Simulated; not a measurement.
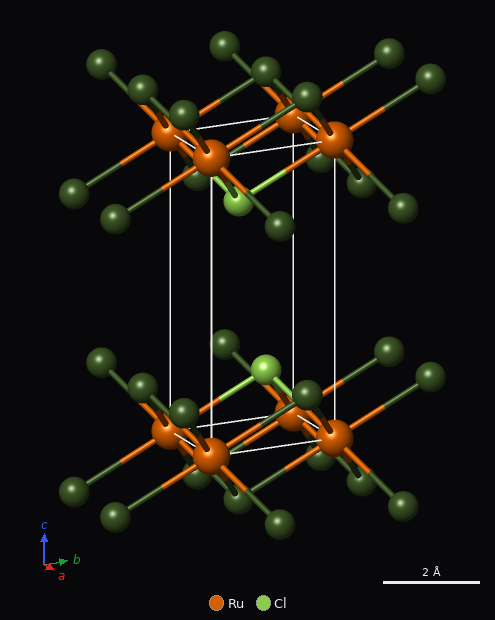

Shown here is a ball-and-stick view of the crystal, taken slightly off an axis. Atoms at the boundary of the conventional unit cell (the box) are drawn once for each face, edge or corner they touch. Bonds that leave the box are completed with the atoms at their other ends, in fainter colours.

RuCl2, cadmium iodide (CdI₂, 1T) type, space group P-3m1 (No. 164), a = 3.599 Å, b = 3.599 Å, c = 6.342 Å, α = 90.00°, β = 90.00°, γ = 120.00°. The structure was taken from a structure type filled with these elements by a generator (whether the compound takes this form wasn't checked). Earlier steps of the study, as a rule a relaxation of our own, may have changed the cell and positions, so they can lie some per cent off the listed ones. It was run through an electronic-structure code as a DFT input.

This one geometry was computed with an electronic-structure code (DFT, plane waves, PAW) at six levels of theory: HSE06, LDA, r2SCAN, PBEsol, PBE and PBE with spin-orbit coupling.

Which level gives the highest pressure at this volume, and what does that say about its equilibrium volume?

Answer. Highest: r2SCAN (-0.3 GPa), PBE (0.0 GPa) and PBE with spin-orbit coupling (0.1 GPa), which points to the largest equilibrium volume. Lowest, with the smallest volume: LDA (-6.2 GPa). Levels within 0.5 GPa of each other can't be told apart.

How does the band gap change with the level of theory?

Answer. LDA: a gap of 0.92 eV on the k-mesh; PBEsol: a gap of 1.00 eV on the k-mesh; PBE: a gap of 1.07 eV, indirect; PBE with spin-orbit coupling: a gap of 1.08 eV on the k-mesh; r2SCAN: a gap of 1.53 eV on the k-mesh; HSE06: a gap of 3.04 eV on the k-mesh.

Collect the results in a table.

Answer.
| level | cutoff (eV) | k-mesh of the run's cell | gap (eV) | pressure (GPa) |
| --- | --- | --- | --- | --- |
| HSE06 | 420 | 6×6×4 | 3.04 | -0.7 |
| LDA | 420 | 12×12×6 | 0.92 | -6.2 |
| r2SCAN | 500 | 12×12×6 | 1.53 | -0.3 |
| PBEsol | 420 | 12×12×6 | 1.00 | -3.8 |
| PBE | 420 | 12×12×6 | 1.07 | 0.0 |
| PBE with spin-orbit coupling | 420 | 12×12×6 | 1.08 | 0.1 |

Gaps are taken on the k-mesh, the band path or extra points of each run.

Wall time of the runs with 3 atoms in the input: LDA single point, 4 s; PBEsol single point, 4.2 s; r2SCAN single point, 9.6 s; PBE single point, 25 s; PBE single point with spin-orbit coupling, 34 s; HSE06 single point, 35 s. They ran on 2 threads of Arm Neoverse V2. Launch command: `dft run input.yaml --threads 2 --pin off --max-ram 2662MiB --backend cpu --events-out ev --progress --plain --runs-dir out`. This isn't a like-for-like benchmark. The hosts were shared, so the times are rough. The program was a development build.
